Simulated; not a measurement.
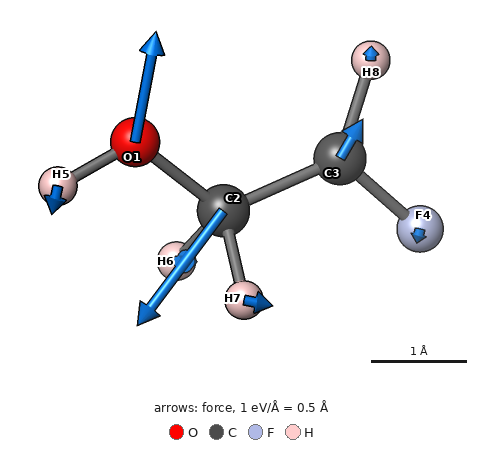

Starting geometry of C2H4FO (charge +1) with the computed forces as blue arrows. Style: ball-and-stick. Shown at a tilt.

The run was meant to prepare an end point of a later path (torsion) calculation, from a guessed geometry; whether the relaxed structure still is that end point isn't judged here.

Computed with RKS PBE-D4/6-31G*. (no spin polarisation; force threshold 0.015 eV/Å; at most 40 steps)

> What follows when this structure is relaxed?

It isn't relaxed: the largest force vector, on C2, is 3.06 eV/Å. The final displacements follow the starting forces only in part (cosine between the two patterns 0.50). The largest moves after the best rigid fit, 0.10 Å, are those of C2 and H8. Largest moves by element: H 0.10 Å, C 0.10 Å, O 0.10 Å, F 0.03 Å. Some distances before and after: C2–C3 1.417 → 1.454 Å, O1–C2 1.349 → 1.376 Å, O1–H5 0.970 → 0.981 Å, C3–H8 1.094 → 1.104 Å. Bond angles that change, for instance: O1–C2–C3 123.0° → 112.2°, O1–C2–H6 108.9° → 115.8°, C2–O1–H5 116.8° → 110.0°. After 5 accepted moves (6 points after the start) the energy has fallen by 23.6 kJ/mol. Largest force component: 2.6 eV/Å at the start, 0.011 eV/Å at the end. The line search rejected the trial step at point 5 of the run, counted from 0. Cost: 11 s on 1 thread of Arm Neoverse V2, on a shared host, peak memory 0.14 GiB.
